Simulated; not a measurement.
# The band structure of 1T-SbSeBr monolayer

1T-SbSeBr monolayer, with a = 4.013 Å in the plane. The bands below were calculated with the PBE functional (a plane-wave cutoff of 420 eV and 12 × 12 × 1 k-points). Zero is the top of the valence band.

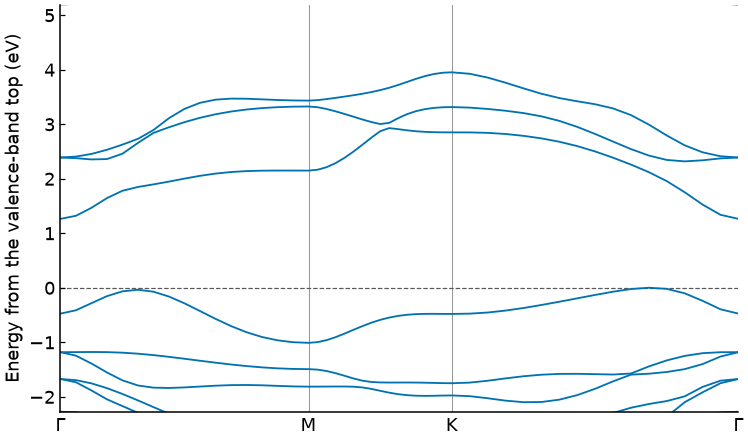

## Read from the plot

1. Where on the path is the highest filled state?
2. Where does the lowest empty state lie?
3. Is the gap on this path direct, and how large is it?

## Answers

1. Between Γ and K (about 31 % of the way from Γ).
2. At Γ.
3. Indirect, 1.26 eV; the smallest vertical gap is 1.73 eV.

PBE as a rule gives too small a gap, so the measured one is probably larger. Spin–orbit coupling is left out.

Cost of the run (SCF, bands and DOS, PBE-D3(BJ), SbSeBr, 3 atoms, k-mesh 12×12×1, cutoff 420 eV): 8.7 s of wall time on 2 threads of Intel Xeon Platinum 8488C (Sapphire Rapids), shared host.
